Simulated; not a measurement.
**C5H16InN (charge +1, doublet): density, localisation and related maps**

```xyz
23

In   -0.0398   -0.4016   -1.0031
N    -0.0675   -0.2113    1.3716
C     0.3302    1.1270    1.8624
C     0.7569   -1.2967    1.9544
H    -1.0473   -0.3773    1.6488
H    -0.3511    1.8992    1.4556
H     1.3620    1.3525    1.5291
H     0.3046    1.1805    2.9715
H     0.7350   -1.2765    3.0647
H     0.3846   -2.2824    1.6124
H     1.8094   -1.1792    1.6286
C     1.9552    0.2896   -1.4469
H     2.0790    0.3661   -2.5431
H     2.6772   -0.4480   -1.0440
H     2.1301    1.2773   -0.9811
C    -1.2530    1.7762   -1.6565
H    -2.1730    1.6461   -1.0643
H    -1.3130    1.5774   -2.7389
H    -0.5035    2.5064   -1.3127
C    -1.7330   -1.7100   -1.2912
H    -2.6250   -1.2954   -0.7854
H    -1.4837   -2.6994   -0.8591
H    -1.9343   -1.8202   -2.3729
```

Geometry: PBE-D4/def2-SVP; core potentials replace the inner electrons of In.

Method: UKS PBE0-D4/def2-TZVP.

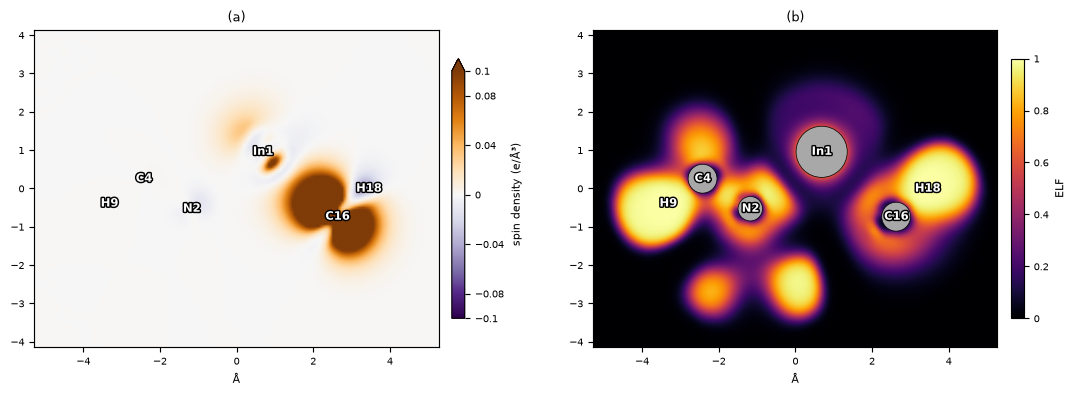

Figure 1. (a) spin density (α minus β); (b) electron localisation function on the plane of atoms N2, In1 and C16. Grey discs cover the atomic cores in the ELF map.

Read the bonding off the picture.

Answer. The section cuts through In, N, C and H sites.
C–N (1.48 Å): the ELF peaks at about 0.95 between the atoms: a shared electron pair.
In–N (2.38 Å): the ELF is about 0.20 at the midpoint.
C–H (1.11 Å): the ELF climbs to about 1 towards the hydrogen, as it does in any bond to H: an ordinary covalent bond to hydrogen.
The unpaired spin (1 electron) lies mostly on C16 (about 0.7) and In1 (about 0.1), in electrons by Hirshfeld's partition.

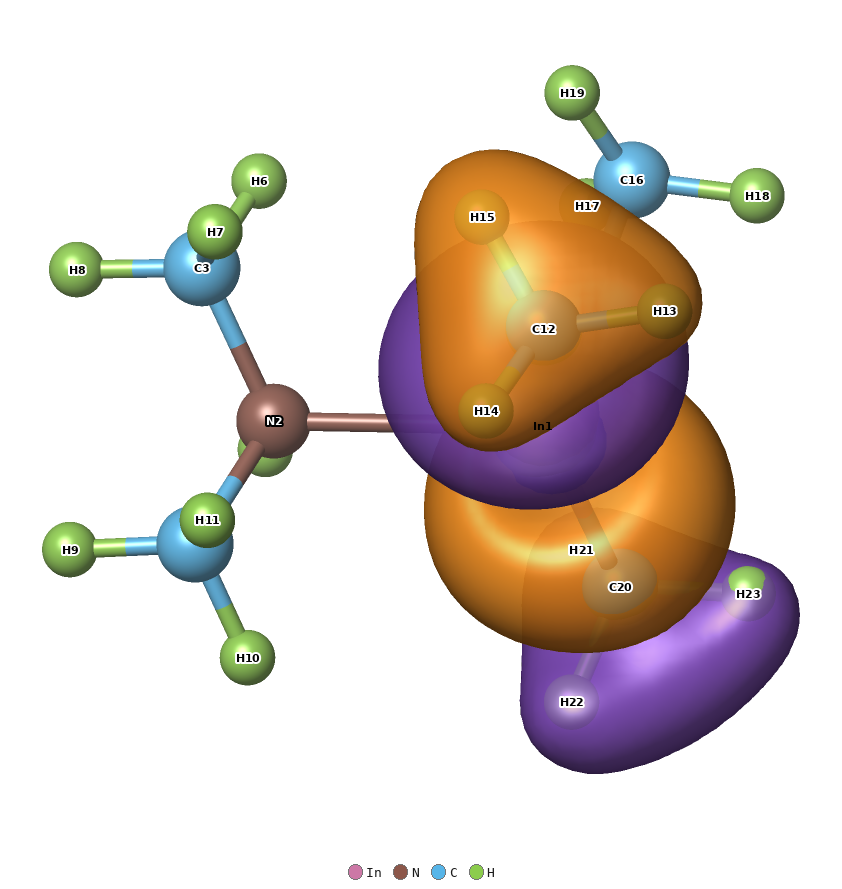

Figure 2. The HOMO (β) at ±0.08 Å⁻³ᐟ² (orange and purple are the two phases), seen at a tilt.

Where does this orbital lie, and at what energy?

Answer. It lies mainly on C20 (about 30 %), C12 (about 25 %) and In1 (about 25 %). Its energy is −11.61 eV.

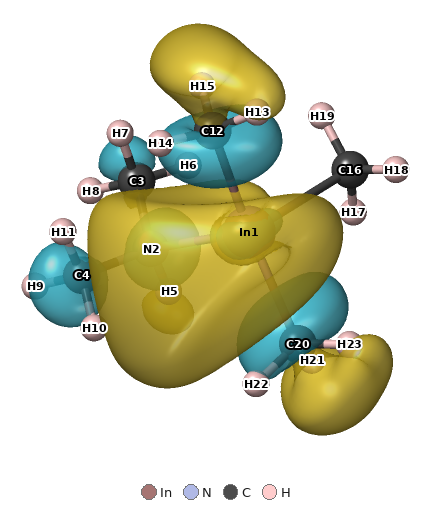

Figure 3. The LUMO (α) at ±0.06 Å⁻³ᐟ² (yellow and cyan are the two phases), seen at a tilt.

Describe this orbital and give its energy.

Answer. By Hirshfeld shares it lies mainly on In1 (about 40 %), C20 (about 15 %) and C12 (about 15 %). Its energy is −4.16 eV.

Time and hardware: the PBE0-D4/def2-TZVP single point behind this (23 atoms in its input) needed 3.5 s on one NVIDIA H100 GPU, with 2 threads of AMD EPYC 7R13. Launch command: `dft run in.yaml --threads 2 --pin off --events-out ev --progress --plain --max-ram 31744MiB --backend cuda --devices 0, --max-vram 18GiB`. The host and GPU were shared with other jobs. The program was a development build.
